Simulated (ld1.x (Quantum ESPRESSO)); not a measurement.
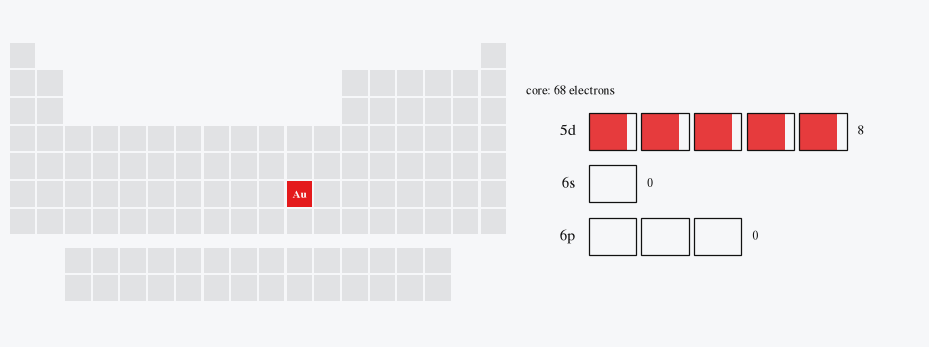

Left, the place of gold in the periodic table; right, the valence shells of the reference configuration: a box for each of the 2l + 1 orbitals, shaded by the share of the shell that is filled, with the electron count at the right.

## Pseudopotential generation: Au (part 1 of 2)

- system: gold (Au, Z = 79), core [Xe] 4f14, reference valence 5d8 6s0 6p0 (an ion of charge +3), valence charge 11.
- method: PAW potential, LDA (PZ), fully relativistic, made with ld1.x (Quantum ESPRESSO) 7.5

Input file:
```
 &input
   title='Au', zed=79., rel=2, dft='PZ', iswitch=3,
   config='[Xe] 4f14 5d8 6s0 6p0', rel_dist='average',
   nld=5, rlderiv=2.25, eminld=-5.0, emaxld=5.0, deld=0.02
 /
 &inputp
   pseudotype=3, lpaw=.true., tm=.true., lloc=-1, rcloc=1.45,
   nlcc=.false.,
   which_augfun='BESSEL', rmatch_augfun=1.45,
   file_pseudopw='Au.UPF', file_wfcaegen='ae.wfc', file_wfcncgen='nc.wfc', file_beta='beta', file_chi='chi', file_wfcusgen='us.wfc'
 /
6
6S  1  0   0.00   0.00  1.70  2.00  0.0
6S  1  0   0.00   2.40  1.70  2.00  0.0
6P  2  1   0.00   0.00  1.80  2.05  0.0
6P  2  1   0.00  -0.60  1.80  2.05  0.0
5D  3  2   8.00   0.00  1.75  1.85  0.0
5D  3  2   0.00   0.75  1.75  1.85  0.0
 &test
   configts(1)='5d8 6s0 6p0'
 /
```

Input of the test run:
```
 &input
   title='Au', zed=79., rel=2, dft='PZ', iswitch=2,
   config='[Xe] 4f14 5d8 6s0 6p0', rel_dist='average'
 /
 &test
   file_pseudo='Au.UPF', nconf=8,
   configts(1)='5d8 6s0 6p0',
   configts(2)='5d10 6s1 6p0',
   configts(3)='5d10 6s0 6p0',
   configts(4)='5d9 6s0 6p0',
   configts(5)='5d9 6s1 6p1',
   configts(6)='5d10 6s0 6p1',
   configts(7)='5d9 6s2 6p0',
   configts(8)='5d7 6s0 6p0'
 /
```

Command:
```bash
ld1.x < Au.in > Au.out
```

Output:
```
     Program LD1 v.7.5
     --------------------------- All-electron run ----------------------------

     Au
     dirac relativistic calculation

     atomic number is 79.00
     dft =PZ   lsd =0 sic =0 latt =0  beta=0.20 tr2=1.0E-14
     Exchange-correlation= PZ
                           (   1   1   0   0   0   0   0)
     mesh =1279 r(mesh) = 100.03820 a.u. xmin = -7.00 dx = 0.01250
     1 Ry =  13.60569312 eV, c = 137.03599908

     n l j   nl                  e(Ry)          e(Ha)          e(eV)
     Spin orbit split results
     1 0 0.5 1S 1( 2.00)     -5926.0954     -2963.0477    -80628.6350
     2 0 0.5 2S 1( 2.00)     -1047.0838      -523.5419    -14246.3007
     2 1 0.5 2P 1( 2.00)     -1004.3845      -502.1923    -13665.3476
     2 1 1.5 2P 1( 4.00)      -869.5919      -434.7960    -11831.4009
     3 0 0.5 3S 1( 2.00)      -249.1475      -124.5738     -3389.8248
     3 1 0.5 3P 1( 2.00)      -229.9322      -114.9661     -3128.3873
     3 1 1.5 3P 1( 4.00)      -200.1934      -100.0967     -2723.7703
     4 0 0.5 4S 1( 2.00)       -56.1350       -28.0675      -763.7553
     4 1 0.5 4P 1( 2.00)       -47.9459       -23.9729      -652.3368
     4 1 1.5 4P 1( 4.00)       -40.7953       -20.3976      -555.0480
     3 2 1.5 3D 1( 4.00)      -168.2254       -84.1127     -2288.8234
     3 2 2.5 3D 1( 6.00)      -161.8296       -80.9148     -2201.8043
     5 0 0.5 5S 1( 2.00)       -10.6395        -5.3197      -144.7578
     5 1 0.5 5P 1( 2.00)        -7.9600        -3.9800      -108.3017
     5 1 1.5 5P 1( 4.00)        -6.7130        -3.3565       -91.3356
     4 2 1.5 4D 1( 4.00)       -27.3820       -13.6910      -372.5509
     4 2 2.5 4D 1( 6.00)       -26.0504       -13.0252      -354.4332
     4 3 2.5 4F 1( 6.00)        -8.8267        -4.4134      -120.0938
     4 3 3.5 4F 1( 8.00)        -8.5460        -4.2730      -116.2749
     5 2 1.5 5D 1( 3.20)        -3.0882        -1.5441       -42.0168
     5 2 2.5 5D 1( 4.80)        -2.9512        -1.4756       -40.1538
     6 0 0.5 6S 1( 0.00)        -2.4751        -1.2376       -33.6759
     6 1 0.5 6P 1( 0.00)        -1.8732        -0.9366       -25.4863
     6 1 1.5 6P 1( 0.00)        -1.7074        -0.8537       -23.2299
     Averaged results
     1 0     1S 1( 2.00)     -5926.0954     -2963.0477    -80628.6350
     2 0     2S 1( 2.00)     -1047.0838      -523.5419    -14246.3007
     2 1     2P 1( 6.00)      -914.5228      -457.2614    -12442.7165
     3 0     3S 1( 2.00)      -249.1475      -124.5738     -3389.8248
     3 1     3P 1( 6.00)      -210.1064      -105.0532     -2858.6426
     4 0     4S 1( 2.00)       -56.1350       -28.0675      -763.7553
     4 1     4P 1( 6.00)       -43.1788       -21.5894      -587.4776
     3 2     3D 1(10.00)      -164.3879       -82.1940     -2236.6119
     5 0     5S 1( 2.00)       -10.6395        -5.3197      -144.7578
     5 1     5P 1( 6.00)        -7.1287        -3.5644       -96.9910
     4 2     4D 1(10.00)       -26.5830       -13.2915      -361.6803
     4 3     4F 1(14.00)        -8.6663        -4.3332      -117.9115
     5 2     5D 1( 8.00)        -3.0060        -1.5030       -40.8990
     6 0     6S 1( 0.00)        -2.4751        -1.2376       -33.6759
     6 1     6P 1( 0.00)        -1.7626        -0.8813       -23.9820

     final scf error:  6.6E-15 reached in  34 iterations

     Etot =  -38070.277669 Ry,  -19035.138834 Ha, -517972.515066 eV

     Ekin =   43743.451402 Ry,   21871.725701 Ha,  595159.975912 eV
     Encl =  -95725.590305 Ry,  -47862.795152 Ha,-1302413.005704 eV
     Eh   =   14619.133054 Ry,    7309.566527 Ha,  198903.438053 eV
     Exc  =    -707.271819 Ry,    -353.635910 Ha,   -9622.923328 eV

     normalization and overlap integrals

     s(1S/1S) =  1.000000  <r> =   0.0169  <r2> =    0.0004  r(max) =   0.0104
     s(2S/2S) =  1.000000  <r> =   0.0705  <r2> =    0.0059  r(max) =   0.0604
     s(2P/2P) =  1.000000  <r> =   0.0580  <r2> =    0.0042  r(max) =   0.0447
     s(2P/2P) =  1.000000  <r> =   0.0665  <r2> =    0.0054  r(max) =   0.0520
     s(3S/3S) =  1.000000  <r> =   0.1834  <r2> =    0.0386  r(max) =   0.1704
     s(3P/3P) =  1.000000  <r> =   0.1737  <r2> =    0.0352  r(max) =   0.1581
     s(3P/3P) =  1.000000  <r> =   0.1894  <r2> =    0.0416  r(max) =   0.1726
     s(4S/4S) =  1.000000  <r> =   0.4071  <r2> =    0.1873  r(max) =   0.3841
     s(4P/4P) =  1.000000  <r> =   0.4095  <r2> =    0.1910  r(max) =   0.3793
     s(4P/4P) =  1.000000  <r> =   0.4438  <r2> =    0.2240  r(max) =   0.4140
     s(3D/3D) =  1.000000  <r> =   0.1649  <r2> =    0.0319  r(max) =   0.1361
     s(3D/3D) =  1.000000  <r> =   0.1697  <r2> =    0.0337  r(max) =   0.1395
     s(5S/5S) =  1.000000  <r> =   0.9235  <r2> =    0.9569  r(max) =   0.8441
     s(5P/5P) =  1.000000  <r> =   0.9954  <r2> =    1.1188  r(max) =   0.8986
     s(5P/5P) =  1.000000  <r> =   1.0901  <r2> =    1.3423  r(max) =   0.9686
     s(4D/4D) =  1.000000  <r> =   0.4521  <r2> =    0.2365  r(max) =   0.4038
     s(4D/4D) =  1.000000  <r> =   0.4634  <r2> =    0.2482  r(max) =   0.4140
     s(4F/4F) =  1.000000  <r> =   0.4948  <r2> =    0.2967  r(max) =   0.3746
     s(4F/4F) =  1.000000  <r> =   0.5018  <r2> =    0.3052  r(max) =   0.3793
     s(5D/5D) =  1.000000  <r> =   1.4105  <r2> =    2.3015  r(max) =   1.1683
     s(5D/5D) =  1.000000  <r> =   1.4557  <r2> =    2.4512  r(max) =   1.1979
     s(6S/6S) =  1.000000  <r> =   2.2638  <r2> =    5.7145  r(max) =   2.0504
     s(6P/6P) =  1.000000  <r> =   2.6053  <r2> =    7.5879  r(max) =   2.3234
     s(6P/6P) =  1.000000  <r> =   2.8125  <r2> =    8.8330  r(max) =   2.5359

     ------------------------ End of All-electron run ------------------------

     --------------------- Generating PAW atomic setup --------------------

      Generating local potential from pseudized AE potential:
      Matching radius rcloc =   1.4500

      Local pseudo, rcloc= 1.463 Estimated cut-off energy=    11.11 Ry

      Computing core charge for PAW:

       r > 1.04 : true rho core
       r < 1.04 : rho core = a sin(br)/r    a=  20.01  b=   2.41

      Integrated core pseudo-charge :  13.03

     Fully relativistic calculation: |psi|^2

     Wfc 6S LC norm =  0.99989186 SC norm =  0.00010315 missing  0.00000499
     Speed at rcutus      0.979 a.u.,  v/c =  0.007141,  (v/c)^2 =  0.00005099

     Wfc 6P LC norm =  0.99991751 SC norm =  0.00008182 missing  0.00000067
     Speed at rcutus      1.001 a.u.,  v/c =  0.007305,  (v/c)^2 =  0.00005337

     Wfc 6P LC norm =  0.99992695 SC norm =  0.00006452 missing  0.00000853
     Speed at rcutus      0.907 a.u.,  v/c =  0.006622,  (v/c)^2 =  0.00004385

     Wfc 5D LC norm =  0.99974155 SC norm =  0.00025829 missing  0.00000016
     Speed at rcutus      0.804 a.u.,  v/c =  0.005870,  (v/c)^2 =  0.00003446

     Wfc 5D LC norm =  0.99975712 SC norm =  0.00023982 missing  0.00000306
     Speed at rcutus      0.868 a.u.,  v/c =  0.006331,  (v/c)^2 =  0.00004008
      Wfc-us  6S rcutus= 2.025  Estimated cut-off energy=    10.76 Ry
      Wfc-us  6S rcutus= 2.025  Estimated cut-off energy=    18.93 Ry
      Wfc-us  6P rcutus= 2.025  Estimated cut-off energy=    17.35 Ry
      Wfc-us  6P rcutus= 2.025  Estimated cut-off energy=    16.68 Ry
      Wfc-us  6P rcutus= 2.025  Estimated cut-off energy=    18.89 Ry
      Wfc-us  6P rcutus= 2.025  Estimated cut-off energy=    17.84 Ry
      Wfc-us  5D rcutus= 1.832  Estimated cut-off energy=    35.12 Ry
      Wfc-us  5D rcutus= 1.832  Estimated cut-off energy=    34.97 Ry
      Wfc-us  5D rcutus= 1.832  Estimated cut-off energy=    62.29 Ry
      Wfc-us  5D rcutus= 1.832  Estimated cut-off energy=    61.40 Ry

     Required augmentation: BESSEL   radius:    1.450000
     Suggested rho cutoff for augmentation:  46.38 Ry

     Estimated PAW energy = -755.105038 Ryd

     The PAW screened D coefficients
     1.46104     1.58434     0.00000     0.00000     0.00000     0.00000
     0.00000     0.00000     0.00000     0.00000
     1.58434     1.83119     0.00000     0.00000     0.00000     0.00000
     0.00000     0.00000     0.00000     0.00000
     0.00000     0.00000     0.42881     0.00000     0.55001     0.00000
     0.00000     0.00000     0.00000     0.00000
     0.00000     0.00000     0.00000     0.12021     0.00000     0.22186
     0.00000     0.00000     0.00000     0.00000
     0.00000     0.00000     0.55001     0.00000     0.69254     0.00000
     0.00000     0.00000     0.00000     0.00000
     0.00000     0.00000     0.00000     0.22186     0.00000     0.37019
     0.00000     0.00000     0.00000     0.00000
     0.00000     0.00000     0.00000     0.00000     0.00000     0.00000
    -0.30939     0.00000     1.03260     0.00000
     0.00000     0.00000     0.00000     0.00000     0.00000     0.00000
     0.00000    -0.10192     0.00000     0.95571
     0.00000     0.00000     0.00000     0.00000     0.00000     0.00000
     1.03260     0.00000     0.43201     0.00000
     0.00000     0.00000     0.00000     0.00000     0.00000     0.00000
     0.00000     0.95571     0.00000     0.55381

     The PAW descreened D coefficients (US)
     0.88085     0.79320     0.00000     0.00000     0.00000     0.00000
     0.00000     0.00000     0.00000     0.00000
     0.79320     0.92698     0.00000     0.00000     0.00000     0.00000
     0.00000     0.00000     0.00000     0.00000
     0.00000     0.00000     1.00972     0.00000     0.98861     0.00000
     0.00000     0.00000     0.00000     0.00000
     0.00000     0.00000     0.00000     1.16629     0.00000     1.34540
     0.00000     0.00000     0.00000     0.00000
     0.00000     0.00000     0.98861     0.00000     0.96385     0.00000
     0.00000     0.00000     0.00000     0.00000
     0.00000     0.00000     0.00000     1.34540     0.00000     1.54671
     0.00000     0.00000     0.00000     0.00000
     0.00000     0.00000     0.00000     0.00000     0.00000     0.00000
     2.78617     0.00000    -0.84384     0.00000
     0.00000     0.00000     0.00000     0.00000     0.00000     0.00000
     0.00000     2.38859     0.00000    -0.48422
     0.00000     0.00000     0.00000     0.00000     0.00000     0.00000
    -0.84384     0.00000    -6.17928     0.00000
     0.00000     0.00000     0.00000     0.00000     0.00000     0.00000
     0.00000    -0.48422     0.00000    -4.53644

     ------------------- End of pseudopotential generation -------------------

     --------------------------- All-electron run ----------------------------

     Au
     dirac relativistic calculation

     atomic number is 79.00
     dft = SLA  PZ   NOGX NOGC   lsd =0 sic =0 latt =0  beta=0.20 tr2=1.0E-14
     Exchange-correlation=  SLA  PZ   NOGX NOGC
                           (   1   1   0   0   0   0   0)
     mesh =1279 r(mesh) = 100.03820 a.u. xmin = -7.00 dx = 0.01250
     1 Ry =  13.60569312 eV, c = 137.03599908

     n l j   nl                  e(Ry)          e(Ha)          e(eV)
     Spin orbit split results
     1 0 0.5 1S 1( 2.00)     -5926.0954     -2963.0477    -80628.6350
     2 0 0.5 2S 1( 2.00)     -1047.0838      -523.5419    -14246.3007
     2 1 0.5 2P 1( 2.00)     -1004.3845      -502.1923    -13665.3476
     2 1 1.5 2P 1( 4.00)      -869.5919      -434.7960    -11831.4009
     3 0 0.5 3S 1( 2.00)      -249.1475      -124.5738     -3389.8248
     3 1 0.5 3P 1( 2.00)      -229.9322      -114.9661     -3128.3873
     3 1 1.5 3P 1( 4.00)      -200.1934      -100.0967     -2723.7703
     4 0 0.5 4S 1( 2.00)       -56.1350       -28.0675      -763.7553
     4 1 0.5 4P 1( 2.00)       -47.9459       -23.9729      -652.3368
     4 1 1.5 4P 1( 4.00)       -40.7953       -20.3976      -555.0480
     3 2 1.5 3D 1( 4.00)      -168.2254       -84.1127     -2288.8234
     3 2 2.5 3D 1( 6.00)      -161.8296       -80.9148     -2201.8043
     5 0 0.5 5S 1( 2.00)       -10.6395        -5.3197      -144.7578
     5 1 0.5 5P 1( 2.00)        -7.9600        -3.9800      -108.3017
     5 1 1.5 5P 1( 4.00)        -6.7130        -3.3565       -91.3356
     4 2 1.5 4D 1( 4.00)       -27.3820       -13.6910      -372.5509
     4 2 2.5 4D 1( 6.00)       -26.0504       -13.0252      -354.4332
     4 3 2.5 4F 1( 6.00)        -8.8267        -4.4134      -120.0938
     4 3 3.5 4F 1( 8.00)        -8.5460        -4.2730      -116.2749
     5 2 1.5 5D 1( 3.20)        -3.0882        -1.5441       -42.0168
     5 2 2.5 5D 1( 4.80)        -2.9512        -1.4756       -40.1538
     6 0 0.5 6S 1( 0.00)        -2.4751        -1.2376       -33.6759
     6 1 0.5 6P 1( 0.00)        -1.8732        -0.9366       -25.4863
     6 1 1.5 6P 1( 0.00)        -1.7074        -0.8537       -23.2299
     Averaged results
     1 0     1S 1( 2.00)     -5926.0954     -2963.0477    -80628.6350
     2 0     2S 1( 2.00)     -1047.0838      -523.5419    -14246.3007
     2 1     2P 1( 6.00)      -914.5228      -457.2614    -12442.7165
     3 0     3S 1( 2.00)      -249.1475      -124.5738     -3389.8248
     3 1     3P 1( 6.00)      -210.1064      -105.0532     -2858.6426
     4 0     4S 1( 2.00)       -56.1350       -28.0675      -763.7553
     4 1     4P 1( 6.00)       -43.1788       -21.5894      -587.4776
     3 2     3D 1(10.00)      -164.3879       -82.1940     -2236.6119
     5 0     5S 1( 2.00)       -10.6395        -5.3197      -144.7578
     5 1     5P 1( 6.00)        -7.1287        -3.5644       -96.9910
     4 2     4D 1(10.00)       -26.5830       -13.2915      -361.6803
     4 3     4F 1(14.00)        -8.6663        -4.3332      -117.9115
     5 2     5D 1( 8.00)        -3.0060        -1.5030       -40.8990
     6 0     6S 1( 0.00)        -2.4751        -1.2376       -33.6759
     6 1     6P 1( 0.00)        -1.7626        -0.8813       -23.9820

     final scf error:  6.6E-15 reached in  34 iterations

     Etot =  -38070.277669 Ry,  -19035.138834 Ha, -517972.515066 eV

     Ekin =   43743.451402 Ry,   21871.725701 Ha,  595159.975912 eV
     Encl =  -95725.590305 Ry,  -47862.795152 Ha,-1302413.005704 eV
     Eh   =   14619.133054 Ry,    7309.566527 Ha,  198903.438053 eV
     Exc  =    -707.271819 Ry,    -353.635910 Ha,   -9622.923328 eV

     normalization and overlap integrals

     s(1S/1S) =  1.000000  <r> =   0.0169  <r2> =    0.0004  r(max) =   0.0104
     s(2S/2S) =  1.000000  <r> =   0.0705  <r2> =    0.0059  r(max) =   0.0604
     s(2P/2P) =  1.000000  <r> =   0.0580  <r2> =    0.0042  r(max) =   0.0447
     s(2P/2P) =  1.000000  <r> =   0.0665  <r2> =    0.0054  r(max) =   0.0520
     s(3S/3S) =  1.000000  <r> =   0.1834  <r2> =    0.0386  r(max) =   0.1704
     s(3P/3P) =  1.000000  <r> =   0.1737  <r2> =    0.0352  r(max) =   0.1581
     s(3P/3P) =  1.000000  <r> =   0.1894  <r2> =    0.0416  r(max) =   0.1726
     s(4S/4S) =  1.000000  <r> =   0.4071  <r2> =    0.1873  r(max) =   0.3841
     s(4P/4P) =  1.000000  <r> =   0.4095  <r2> =    0.1910  r(max) =   0.3793
     s(4P/4P) =  1.000000  <r> =   0.4438  <r2> =    0.2240  r(max) =   0.4140
     s(3D/3D) =  1.000000  <r> =   0.1649  <r2> =    0.0319  r(max) =   0.1361
     s(3D/3D) =  1.000000  <r> =   0.1697  <r2> =    0.0337  r(max) =   0.1395
     s(5S/5S) =  1.000000  <r> =   0.9235  <r2> =    0.9569  r(max) =   0.8441
     s(5P/5P) =  1.000000  <r> =   0.9954  <r2> =    1.1188  r(max) =   0.8986
     s(5P/5P) =  1.000000  <r> =   1.0901  <r2> =    1.3423  r(max) =   0.9686
     s(4D/4D) =  1.000000  <r> =   0.4521  <r2> =    0.2365  r(max) =   0.4038
     s(4D/4D) =  1.000000  <r> =   0.4634  <r2> =    0.2482  r(max) =   0.4140
     s(4F/4F) =  1.000000  <r> =   0.4948  <r2> =    0.2967  r(max) =   0.3746
     s(4F/4F) =  1.000000  <r> =   0.5018  <r2> =    0.3052  r(max) =   0.3793
     s(5D/5D) =  1.000000  <r> =   1.4105  <r2> =    2.3015  r(max) =   1.1683
     s(5D/5D) =  1.000000  <r> =   1.4557  <r2> =    2.4512  r(max) =   1.1979
     s(6S/6S) =  1.000000  <r> =   2.2638  <r2> =    5.7145  r(max) =   2.0504
     s(6P/6P) =  1.000000  <r> =   2.6053  <r2> =    7.5879  r(max) =   2.3234
     s(6P/6P) =  1.000000  <r> =   2.8125  <r2> =    8.8330  r(max) =   2.5359

     ------------------------ End of All-electron run ------------------------

     Computing logarithmic derivative in   2.25201

       Warning: n=2, l=1 expected 0 nodes, found 1
       Setting wfc to zero for this iteration
       (This warning will only be printed once per wavefunction)

       Zero norm: self consistency problem; state:  4 (l=  1, j=0.5)
       Zero norm: self consistency problem; state:  5 (l=  1, j=1.5)
     Computing logarithmic derivative in   2.25201
     Computing the partial wave expansion
     R is outside the sphere for l=    0 j= 0.50
     R is outside the sphere for l=    0 j= 0.50
     R is outside the sphere for l=    1 j= 0.50
     R is outside the sphere for l=    1 j= 0.50
     R is outside the sphere for l=    1 j= 1.50
     R is outside the sphere for l=    1 j= 1.50
     R is outside the sphere for l=    2 j= 1.50
     R is outside the sphere for l=    2 j= 1.50
     R is outside the sphere for l=    2 j= 2.50
     R is outside the sphere for l=    2 j= 2.50

     ---------------------- Testing the pseudopotential ----------------------

     Au
     dirac relativistic calculation

     atomic number is 79.00   valence charge is 11.00
     dft = SLA  PZ   NOGX NOGC   lsd =0 sic =0 latt =0  beta=0.20 tr2=1.0E-14
     mesh =1279 r(mesh) = 100.03820 xmin = -7.00 dx = 0.01250

     n l  j  nl             e AE (Ry)       e PS (Ry)    De AE-PS (Ry)
     3 2 1.5 5D   1( 3.20)       -3.08818       -3.08818        0.00001
     3 2 2.5 5D   1( 4.80)       -2.95125       -2.95126        0.00001
     1 0 0.5 6S   1( 0.00)       -2.47513       -2.47514        0.00001
     2 1 0.5 6P   1( 0.00)       -1.87321       -1.87321        0.00000
     2 1 1.5 6P   1( 0.00)       -1.70736       -1.70736        0.00000

     eps = 2.8E-16  iter =  4

     Etot =  -38070.277669 Ry,  -19035.138834 Ha, -517972.515066 eV
     Etotps =  -755.105066 Ry,    -377.552533 Ha,  -10273.727807 eV

     Ekin =     152.254023 Ry,      76.127012 Ha,    2071.521515 eV
     Encl =    -240.302651 Ry,    -120.151325 Ha,   -3269.484122 eV
     Ehrt =      40.210764 Ry,      20.105382 Ha,     547.095317 eV
     Ecxc =    -707.267203 Ry,    -353.633601 Ha,   -9622.860516 eV

     ---------------------- End of pseudopotential test ----------------------
```

Output of the test run (extracts):
```
     ---------------------- Testing the pseudopotential ----------------------

     Au
     dirac relativistic calculation

     atomic number is 79.00   valence charge is 11.00
     dft =SLA  PZ   NOGX NOGC   lsd =0 sic =0 latt =0  beta=0.20 tr2=1.0E-14
     mesh =1279 r(mesh) = 100.03820 xmin = -7.00 dx = 0.01250

     n l  j  nl             e AE (Ry)       e PS (Ry)    De AE-PS (Ry)
     3 2 1.5 5D   1( 3.20)       -3.08818       -3.08818        0.00001
     3 2 2.5 5D   1( 4.80)       -2.95125       -2.95126        0.00001
     1 0 0.5 6S   1( 0.00)       -2.47513       -2.47514        0.00001
     2 1 0.5 6P   1( 0.00)       -1.87321       -1.87321        0.00000
     2 1 1.5 6P   1( 0.00)       -1.70736       -1.70736        0.00000

     eps = 2.8E-16  iter =  4

     Etot =  -38070.277669 Ry,  -19035.138834 Ha, -517972.515066 eV
     Etotps =  -755.105066 Ry,    -377.552533 Ha,  -10273.727807 eV

     Ekin =     152.254023 Ry,      76.127012 Ha,    2071.521515 eV
     Encl =    -240.302651 Ry,    -120.151325 Ha,   -3269.484122 eV
     Ehrt =      40.210764 Ry,      20.105382 Ha,     547.095317 eV
     Ecxc =    -707.267203 Ry,    -353.633601 Ha,   -9622.860516 eV

     ---------------------- End of pseudopotential test ----------------------
```

(Continued in part 2.) Outcome of the run: generated; ld1.x warns of wrong node counts.

The calculation behind this needed 2.6 s of wall time on one thread (processor not recorded).
